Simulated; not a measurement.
# CHGa2+ (triplet): trial inputs and their diagnosis

2 inputs are run for CHGa2+ (triplet) as typed; the log has to tell whether the result can be used and what must change.

Method: the settings change from run to run; program: unnamed code, Gaussian basis.

33 further runs of the same task are left out: 2 for a known fault of the program, 20 that didn't finish, 11 set aside as unsound or not needed. Runs told in other sessions of the task aren't counted.

## 1. The system

The geometry is a PBE0/def2-TZVP stationary point (not a proven minimum) of the parent state, kept for this charge and spin. No spin-orbit coupling is included. The filled d shell of Ga may be among the frozen orbitals whatever the setting's name suggests.

4 atoms, charge 1, spin multiplicity 3.

Atoms are counted from 1 here; the program's logs count them from 0.

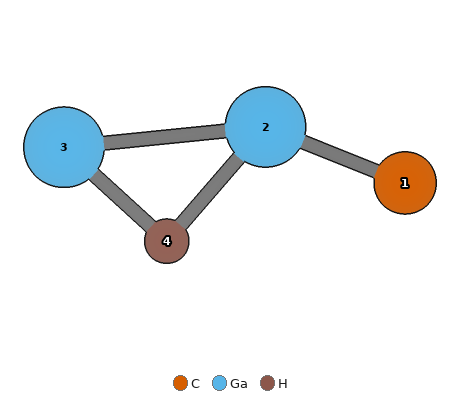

The structure; carbon orange, gallium blue, hydrogen brown; atoms are numbered from 1 in the order of the file.

Coordinates:

```xyz
4
CHGa2
C     0.0000    0.5625    2.8989
Ga    0.0000   -0.1841    1.0739
Ga    0.0000    0.0683   -1.5700
H     0.0000    1.3109   -0.2318
```

## 2. Input 1

Input file in.yaml:

```yaml
crystal:
  periodic: [false, false, false]
  atoms:
    - {symbol: C, position_ang: [0.000000, 0.562501, 2.898860]}
    - {symbol: Ga, position_ang: [0.000000, -0.184109, 1.073946]}
    - {symbol: Ga, position_ang: [0.000000, 0.068259, -1.569961]}
    - {symbol: H, position_ang: [0.000000, 1.310927, -0.231782]}
basis:
  gaussian: {orbitals: cc-pVDZ}
total_charge: 1
magnetization: {spin_polarized: false, initial_magnetization: 2}
correlation: {method: fic_mrcisd_q, electrons: outside_noble_gas, active_space: {window: {electrons: 4, orbitals: 4}, places: [1, 2]}}
```

The run is started by

```sh
dft run in.yaml --threads 1 --pin off --events-out ev --progress --plain --max-ram 2393MiB
```

Standard output:

```text
Error: invalid value for `correlation.active_space`: name one of window, places and ras
```

Wall time 0.03 s (1 thread of Arm Neoverse V1, shared host).

What is wrong: The run was refused. The active space is defined twice. Fix: keep one definition.

## 3. Input 2

Input file in.yaml:

```yaml
crystal:
  periodic: [false, false, false]
  atoms:
    - {symbol: C, position_ang: [0.000000, 0.562501, 2.898860]}
    - {symbol: Ga, position_ang: [0.000000, -0.184109, 1.073946]}
    - {symbol: Ga, position_ang: [0.000000, 0.068259, -1.569961]}
    - {symbol: H, position_ang: [0.000000, 1.310927, -0.231782]}
basis:
  gaussian: {orbitals: 6-31G}
total_charge: 1
magnetization: {spin_polarized: false, initial_magnetization: 2}
correlation: {method: ccsd, electrons: outside_noble_gas}
scf: {max_iter: 3}
```

The command is unchanged.

Standard output:

```text
Error: invalid value for `basis.gaussian`: such a run doesn't read scf.max_iter; remove what it names
```

Run time: 0.03 s. Hardware: 1 thread of Arm Neoverse V1, shared host.

**Diagnosis.** The run was refused. The input holds a key that the program doesn't read here. Cure: remove it or spell it as the reference does.

## 4. How the runs ended

```csv
input,level,ended,cause,time
1,"MRCISD+Q(4,4)/cc-pVDZ",refused,the active space is defined twice,0.03 s
2,CCSD on ROHF/6-31G,refused,the input holds a key that the program doesn't read here,0.03 s
```

2 refused.
